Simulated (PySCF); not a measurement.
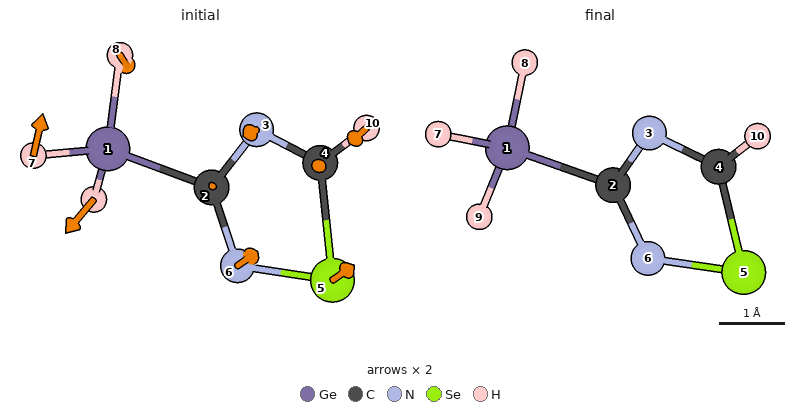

The structure of C2H4GeN2Se before (left) and after (right) a relaxation, at one scale. The orange arrows give the displacements, magnified 2 times.

A ball-and-stick model, seen at a tilt.

The start comes from GFN2-xTB. Its atoms were then displaced at random by about 0.01 Å.

Level of theory: PySCF 2.14.0, density-fitted response routines, PBE0-D3(BJ)/def2-SVP geometry optimisation, gas phase. 

Summarise the run.

The atom that moves furthest after the best rigid fit is H9 (0.41 Å). By element the largest moves are H 0.41 Å, N 0.36 Å, Se 0.33 Å, C 0.15 Å, Ge 0.02 Å. Some distances before and after: Ge1–H9 1.458 → 1.533 Å, N3–C4 1.236 → 1.295 Å, Ge1–H7 1.495 → 1.537 Å, Se5–N6 1.781 → 1.813 Å. Among the angles between lasting bonds that change: C4–Se5–N6 84.1° → 86.8°, C2–N6–Se5 110.7° → 108.2°, Se5–C4–H10 121.8° → 124.0°. Among other motions, torsion angles change about Ge1–C2 by about 30°. Over 12 geometry steps the energy falls by 0.254 eV. The run took 2.5 min on 1 thread of Arm Neoverse V1, on a shared host.
